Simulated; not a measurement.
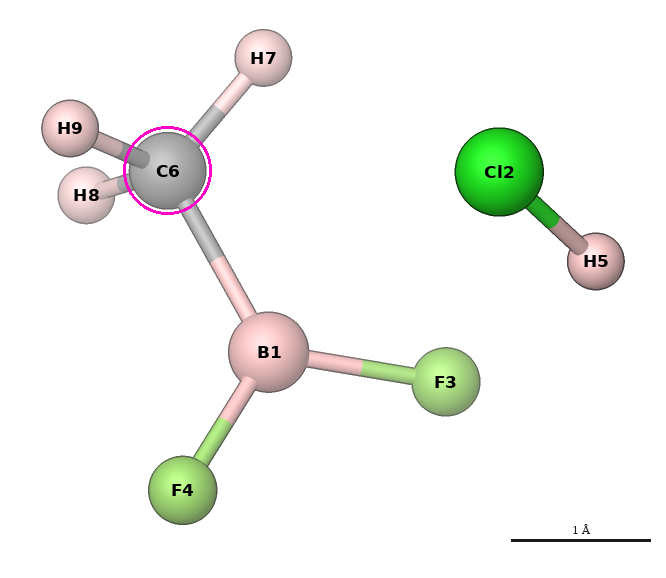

Orthographic view. Distant atoms are faded towards the background colour. The computed structure is the end point of a PBE0-D4/def2-TZVP optimisation.

**Name the neighbours of the circled atom.**

The circled atom is C6; it is bonded to B1, H7, H8, H9.

**Which atom is farthest from the viewer?**

H8, 1.6 Å behind the mean position.

**Of C6 and H9, which is nearer the viewer?**

H9; the bond to C6 points away from the viewer, so it looks shorter than its 1.09 Å.

**Which atom is nearest the viewer?**

Cl2, 2.3 Å in front of the mean position.

Time and hardware: the PBE0-D4/def2-TZVP run behind this (9 atoms in its input) took 6.1 min of wall time on 4 threads of Intel Xeon at 2.5 GHz. The host was shared, and the program was a development build.
